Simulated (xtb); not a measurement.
# Run report: CoH$_{10}$O$_{6}$ (charge +1), frequency calculation (part 2 of 2)

CoH$_{10}$O$_{6}$, charge +1, SMILES [OH][Co+]([OH])(<-[OH2])(<-[OH2])(<-[OH2])<-[OH2]; GFN1-xTB (xtb 6.7.1). The geometry was optimised with GFN1-xTB. The settings are looser than a standard set-up, so the numbers are not reference values.

Geometry of the input (Å):
```
Co 0.0620  0.0056  0.0207
O  -0.1326  0.0877  1.8432
H  0.5816  -0.2718  2.3819
O  0.1139  -0.1776  -1.8076
H  0.1012  0.6027  -2.3713
O  1.9877  -0.0555  0.0103
H  2.4094  0.8115  0.0510
H  2.2137  -0.4325  -0.8543
O  -1.8841  0.1374  -0.0190
H  -2.2324  -0.0603  0.8616
H  -2.3407  -0.3947  -0.6802
O  0.1449  1.9324  0.0873
H  0.0518  2.0958  1.0429
H  -0.6113  2.3625  -0.3318
O  0.0665  -1.9381  0.0168
H  -0.0588  -2.2627  -0.8851
H  -0.4727  -2.4424  0.6337
```

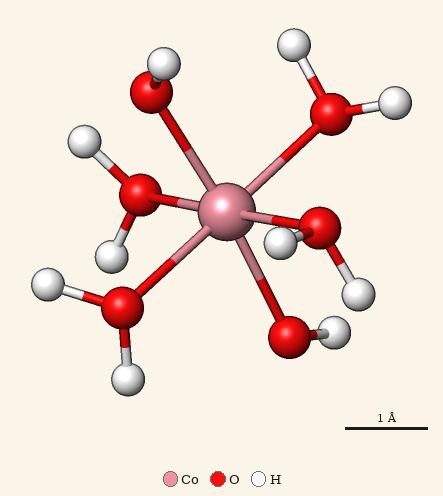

*The input geometry (ball-and-stick view, seen at a tilt). Sticks mark near contacts.*

The program's output, continued:
```
 ---------------------------------------------------------------------------
     #   Z sym  total        # sym  WBO       # sym  WBO       # sym  WBO
 ---------------------------------------------------------------------------
     1  27 co   3.604 --     2 o    0.818     4 o    0.806     6 o    0.488
                            12 o    0.475    15 o    0.456     9 o    0.445
     2   8 o    1.901 --     3 h    0.851     1 co   0.818     4 o    0.100
     3   1 h    0.876 --     2 o    0.851
Molecule has no symmetry elements
It seems to be the C1 point group
     4   8 o    1.886 --     5 h    0.856     1 co   0.806     2 o    0.100
     5   1 h    0.881 --     4 o    0.856
     6   8 o    2.158 --     7 h    0.818     8 h    0.803     1 co   0.488
     7   1 h    0.844 --     6 o    0.818
     8   1 h    0.853 --     6 o    0.803
     9   8 o    2.122 --    11 h    0.816    10 h    0.805     1 co   0.445
    10   1 h    0.848 --     9 o    0.805
    11   1 h    0.849 --     9 o    0.816
    12   8 o    2.143 --    14 h    0.817    13 h    0.796     1 co   0.475
    13   1 h    0.855 --    12 o    0.796
    14   1 h    0.844 --    12 o    0.817
    15   8 o    2.127 --    17 h    0.817    16 h    0.803     1 co   0.456
    16   1 h    0.846 --    15 o    0.803
    17   1 h    0.846 --    15 o    0.817
 ---------------------------------------------------------------------------

Topologies differ in total number of bonds
Writing topology from bond orders to xtbtopo.mol

 dipole moment from electron density (au)
     X       Y       Z
  -0.7266   0.0542  -0.2906  total (Debye):    1.994

           -------------------------------------------------
          |               Frequency Printout                |
           -------------------------------------------------
 projected vibrational frequencies (cm⁻¹)
eigval :       -0.00    -0.00    -0.00    -0.00    -0.00     0.00
eigval :      100.54   136.79   154.58   170.22   181.31   194.53
eigval :      196.95   210.80   229.86   241.19   254.91   268.34
eigval :      290.26   301.73   319.58   344.56   350.85   353.63
eigval :      388.32   451.57   522.30   565.07   569.09   589.21
eigval :      610.47   623.81   630.32   679.26   723.97   789.82
eigval :      825.36  1347.59  1357.38  1403.52  1410.80  3456.21
eigval :     3513.62  3529.69  3542.88  3608.96  3626.08  3637.87
eigval :     3646.50  3653.39  3664.86
 reduced masses (amu)
   1: 16.29   2: 21.41   3: 25.85   4: 22.90   5: 24.25   6: 21.87   7:  6.56   8:  7.23
   9:  9.48  10: 10.76  11: 12.69  12: 12.29  13: 13.99  14: 12.30  15: 16.66  16: 11.60
  17: 10.74  18:  8.03  19: 10.70  20: 14.22  21:  5.23  22:  7.72  23:  9.84  24: 19.39
  25: 32.45  26: 15.22  27: 13.74  28:  5.64  29: 12.98  30:  4.26  31:  4.68  32:  6.41
  33:  4.97  34:  6.03  35: 18.32  36:  4.56  37:  6.75  38:  2.19  39:  2.17  40:  2.04
  41:  2.01  42:  1.71  43:  1.64  44:  1.58  45:  1.59  46:  2.00  47:  2.07  48:  1.88
  49:  2.13  50:  1.88  51:  2.12
 IR intensities (km·mol⁻¹)
   1:  0.80   2:  1.28   3:  4.78   4:  4.74   5:  3.10   6:  3.59   7: 42.76   8: 23.62
   9: 71.59  10: 24.65  11:  8.12  12: 85.20  13: 36.10  14: 31.26  15: 35.53  16: 24.99
  17:276.00  18: 54.42  19: 55.94  20:101.13  21: 82.01  22:136.21  23: 98.31  24:131.65
  25: 19.82  26:568.33  27:  5.89  28: 76.86  29: 86.33  30: 36.88  31: 79.44  32:258.63
  33: 89.00  34:549.42  35:323.39  36: 50.20  37:318.06  38: 30.67  39:439.94  40:273.31
  41:132.93  42: 91.74  43:110.65  44: 73.34  45:128.04  46:136.37  47:130.12  48: 93.01
  49:108.85  50: 83.84  51:135.58
 Raman intensities (Ä⁴*amu⁻¹)
   1:  0.00   2:  0.00   3:  0.00   4:  0.00   5:  0.00   6:  0.00   7:  0.00   8:  0.00
   9:  0.00  10:  0.00  11:  0.00  12:  0.00  13:  0.00  14:  0.00  15:  0.00  16:  0.00
  17:  0.00  18:  0.00  19:  0.00  20:  0.00  21:  0.00  22:  0.00  23:  0.00  24:  0.00
  25:  0.00  26:  0.00  27:  0.00  28:  0.00  29:  0.00  30:  0.00  31:  0.00  32:  0.00
  33:  0.00  34:  0.00  35:  0.00  36:  0.00  37:  0.00  38:  0.00  39:  0.00  40:  0.00
  41:  0.00  42:  0.00  43:  0.00  44:  0.00  45:  0.00  46:  0.00  47:  0.00  48:  0.00
  49:  0.00  50:  0.00  51:  0.00
 output can be read by thermo (or use thermo option).
 writing <g98.out> molden fake output.
 recommended (thermochemical) frequency scaling factor: 1.0
           -------------------------------------------------
          |             Thermodynamic Functions             |
           -------------------------------------------------

c1  symmetry found (for desy threshold:  0.10E+00) used in thermo

          ...................................................
          :                      SETUP                      :
          :.................................................:
          :  # frequencies                          45      :
          :  # imaginary freq.                       0      :
          :  linear?                             false      :
          :  only rotor calc.                    false      :
          :  symmetry                               c1      :
          :  rotational number                       1      :
          :  scaling factor                  1.0000000      :
          :  rotor cutoff                   50.0000000 cm⁻¹ :
          :  imag. cutoff                  -20.0000000 cm⁻¹ :
          :.................................................:

    mode    ω/cm⁻¹     T·S(HO)/kcal·mol⁻¹    T·S(FR)/kcal·mol⁻¹   T·S(vib)
   ------------------------------------------------------------------------
       1    100.54    -1.02677 ( 94.24%)    -0.84943 (  5.76%)    -1.01655
       2    136.79    -0.84922 ( 98.25%)    -0.75827 (  1.75%)    -0.84763
       3    154.58    -0.77969 ( 98.92%)    -0.72207 (  1.08%)    -0.77907
       4    170.22    -0.72542 ( 99.26%)    -0.69353 (  0.74%)    -0.72519
       5    181.31    -0.69017 ( 99.43%)    -0.67483 (  0.57%)    -0.69008
       6    194.53    -0.65123 ( 99.57%)    -0.65400 (  0.43%)    -0.65124
       7    196.95    -0.64443 ( 99.59%)    -0.65033 (  0.41%)    -0.64445
       8    210.80    -0.60724 ( 99.68%)    -0.63020 (  0.32%)    -0.60731
       9    229.86    -0.56054 ( 99.78%)    -0.60458 (  0.22%)    -0.56064
      10    241.19    -0.53491 ( 99.82%)    -0.59032 (  0.18%)    -0.53501
      11    254.91    -0.50577 ( 99.85%)    -0.57393 (  0.15%)    -0.50587
      12    268.34    -0.47909 ( 99.88%)    -0.55873 (  0.12%)    -0.47918
      13    290.26    -0.43901 ( 99.91%)    -0.53547 (  0.09%)    -0.43910
   ------------------------------------------------------------------------

   temp. (K)  partition function   enthalpy   heat capacity  entropy
                                   cal/mol     cal/K/mol   cal/K/mol   J/K/mol
 298.15  VIB  0.520E+04             7136.254     45.358     40.898
         ROT  0.343E+06              888.752      2.981     28.311
         INT  0.178E+10             8025.007     48.339     69.209
         TR   0.205E+28             1481.254      4.968     41.192
         TOT                        9506.2606    53.3067   110.4014   461.9195

       T/K    H(0)-H(T)+PV         H(T)/Eh          T*S/Eh         G(T)/Eh
   ------------------------------------------------------------------------
    298.15    0.151492E-01    0.137415E+00    0.524553E-01    0.849598E-01
   ------------------------------------------------------------------------

         :::::::::::::::::::::::::::::::::::::::::::::::::::::
         ::                  THERMODYNAMIC                  ::
         :::::::::::::::::::::::::::::::::::::::::::::::::::::
         :: total free energy         -36.563064292283 Eh   ::
         ::.................................................::
         :: total energy              -36.648024120874 Eh   ::
         :: zero point energy           0.122265908822 Eh   ::
         :: G(RRHO) w/o ZPVE           -0.037306080231 Eh   ::
         :: G(RRHO) contrib.            0.084959828591 Eh   ::
         :::::::::::::::::::::::::::::::::::::::::::::::::::::

           -------------------------------------------------
          | TOTAL ENERGY              -36.648024120874 Eh   |
          | TOTAL ENTHALPY            -36.510609021513 Eh   |
          | TOTAL FREE ENERGY         -36.563064292283 Eh   |
          | GRADIENT NORM               0.000130042369 Eh/α |
          | HOMO-LUMO GAP               1.418169932645 eV   |
           -------------------------------------------------

------------------------------------------------------------------------
------------------------------------------------------------------------
 total:
 *  cpu-time:     0 d,  0 h,  0 min,  3.637 sec
 * ratio c/w:     1.000 speedup
 SCF:
 *  cpu-time:     0 d,  0 h,  0 min,  0.046 sec
 * ratio c/w:     1.000 speedup
 analytical hessian:
 *  cpu-time:     0 d,  0 h,  0 min,  3.567 sec
 * ratio c/w:     1.000 speedup
```

File vibspectrum:
```
$vibrational spectrum
#  mode     symmetry     wave number   IR intensity    selection rules
#                         cm**(-1)      (km*mol⁻¹)        IR
     1                      -0.00         0.00000          -
     2                      -0.00         0.00000          -
     3                      -0.00         0.00000          -
     4                      -0.00         0.00000          -
     5                      -0.00         0.00000          -
     6                       0.00         0.00000          -
     7        a            100.54        42.76288         YES
     8        a            136.79        23.62403         YES
     9        a            154.58        71.59500         YES
    10        a            170.22        24.65409         YES
    11        a            181.31         8.11799         YES
    12        a            194.53        85.20103         YES
    13        a            196.95        36.10395         YES
    14        a            210.80        31.26052         YES
    15        a            229.86        35.52816         YES
    16        a            241.19        24.99055         YES
    17        a            254.91       276.00191         YES
    18        a            268.34        54.42241         YES
    19        a            290.26        55.93767         YES
    20        a            301.73       101.13177         YES
    21        a            319.58        82.01051         YES
    22        a            344.56       136.20509         YES
    23        a            350.85        98.30784         YES
    24        a            353.63       131.65412         YES
    25        a            388.32        19.81777         YES
    26        a            451.57       568.33209         YES
    27        a            522.30         5.88585         YES
    28        a            565.07        76.85780         YES
    29        a            569.09        86.32841         YES
    30        a            589.21        36.88134         YES
    31        a            610.47        79.44163         YES
    32        a            623.81       258.63180         YES
    33        a            630.32        88.99837         YES
    34        a            679.26       549.42365         YES
    35        a            723.97       323.38883         YES
    36        a            789.82        50.20392         YES
    37        a            825.36       318.05590         YES
    38        a           1347.59        30.67314         YES
    39        a           1357.38       439.93976         YES
    40        a           1403.52       273.31162         YES
    41        a           1410.80       132.93491         YES
    42        a           3456.21        91.73790         YES
    43        a           3513.62       110.65331         YES
    44        a           3529.69        73.33935         YES
    45        a           3542.88       128.04200         YES
    46        a           3608.96       136.36581         YES
    47        a           3626.08       130.11802         YES
    48        a           3637.87        93.01064         YES
    49        a           3646.50       108.85174         YES
    50        a           3653.39        83.83983         YES
    51        a           3664.86       135.58177         YES
$end
```

Standard error:
```
normal termination of xtb
```

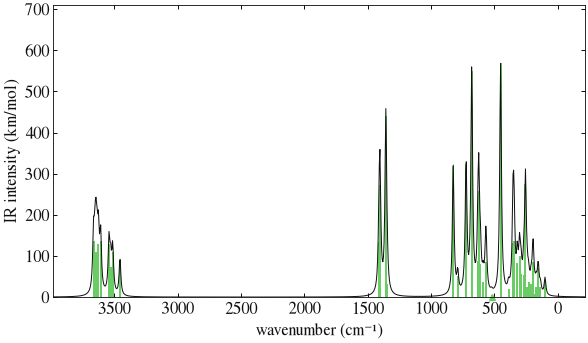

*Harmonic infrared spectrum, unscaled: sticks (degenerate modes added up, dark ones marked on the axis) with a Lorentzian envelope of 16 cm⁻¹ full width, scaled to the tallest stick.*

45 modes from 101 to 3665 cm⁻¹, none imaginary. The strongest line is at 452 cm⁻¹ (568 km/mol).

Summary:

| quantity | value |
| --- | --- |
| outcome | converged |
| electrons treated | 54 |
| total energy | −36.648024 hartree |
| dispersion energy | −0.006108 hartree |
| basis functions | 54 |
| HOMO | −15.59 eV |
| LUMO | −14.17 eV |
| zero-point energy | 0.122266 hartree |
| wavenumbers, lowest and highest | 101 and 3665 cm⁻¹ |
| wall time | 3.7 s |
| peak memory | 0.072 GiB |

Notes:

Settings noted for this run: method = gfn1-xtb; task = frequencies; x = {"hess_scc_accuracy": 30}; geo = {"prev": "A"}. These settings are looser than, or depart from, a standard set-up, so the numbers are not reference values for this system.

Hardware: one thread of Intel Xeon at 2.5 GHz (Skylake/Cascade Lake). The host was shared with other jobs.
